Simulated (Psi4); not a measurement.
C₃H₃O⁺, SMILES C=CC#[O+], geometry in Å:

```xyz
7

C     -0.4099     0.8662    -0.3163
C      0.5065     0.0540     0.2696
C      0.2809    -1.3203     0.2948
O      0.1100    -2.4382     0.3221
H     -1.3277     0.4844    -0.7740
H     -0.2309     1.9457    -0.3342
H      1.4396     0.3883     0.7415
```

Unscaled harmonic wavenumbers and double-harmonic intensities, r2SCAN/cc-pVDZ in Psi4 1.11, at a geometry relaxed at this level, isolated molecule. Lorentzian lines of 24 cm⁻¹ full width. Close modes add up in the curve.

> Which lines are the most intense, and is the structure a minimum?

The most intense lines lie at 2316.9 cm⁻¹ (409.4 km/mol), 1603.1 cm⁻¹ (80.6 km/mol) and 1416.6 cm⁻¹ (73.3 km/mol). It has no imaginary mode, so it is a minimum.

```
  cm⁻¹  km/mol
 214.0     2.5
 361.2     0.1
 630.7     3.1
 686.0    47.2
 913.7     3.7
 936.6    25.8
1067.0    20.5
1093.6     0.1
1266.3     0.7
1416.6    73.3
1603.1    80.6
2316.9   409.4
3154.7    26.8
3168.1    59.5
3277.7    32.6
```

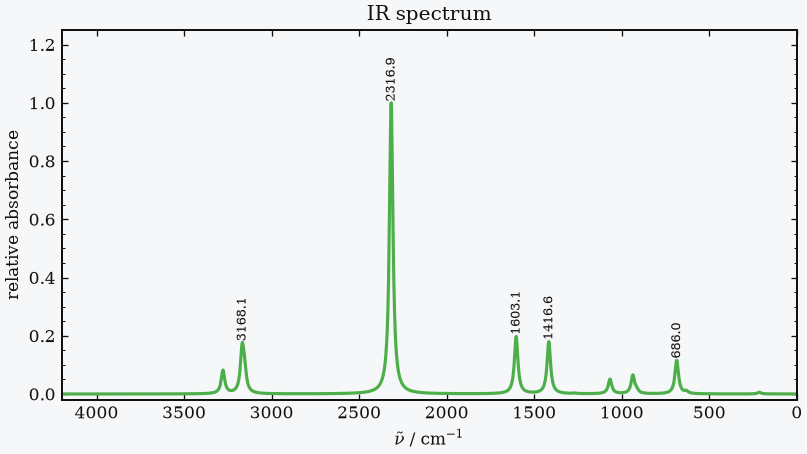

Note: double-zeta basis.

Run time: the Psi4 run behind this (7 atoms in its input) took 6.5 min of wall time on one thread of AMD EPYC 7R13 (Zen 3). The host was shared with other jobs, which can slow a run.
